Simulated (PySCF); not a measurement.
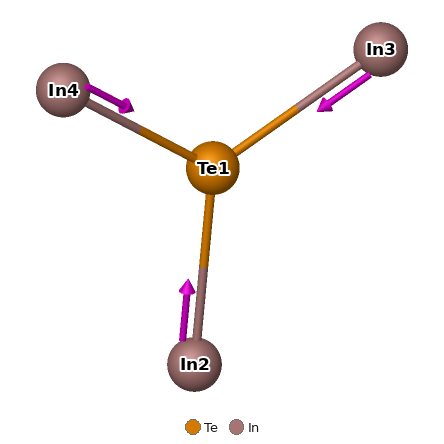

The arrows show one normal mode. State: charge +1, singlet. Harmonic vibrations computed with RKS-based B3LYP, Te def2-SVP with ECP28, In def2-SVP with ECP28; scalar-relativistic core potentials; density fitting (PySCF 2.14.0) at a stationary point of the same level.

Describe the motion.

Answer. Mostly in-phase stretching of 3 In–Te bonds.

Estimate its harmonic wavenumber.

Answer. 100 cm⁻¹, symmetry a1' in D3h, infrared intensity 0.0 km/mol; it is mode 4 of 6 counted from the lowest.

The run warned: a mode under 25 cm-1 is near the numerical noise.

Its softest mode lies under 30 cm⁻¹, so another, bent or twisted shape can't be ruled out.

Run time: the PySCF run behind this (4 atoms in its input) needed 42 s (wall time) on 2 threads of Intel Xeon Platinum 8488C (Sapphire Rapids). The host was shared, so the time is rough.
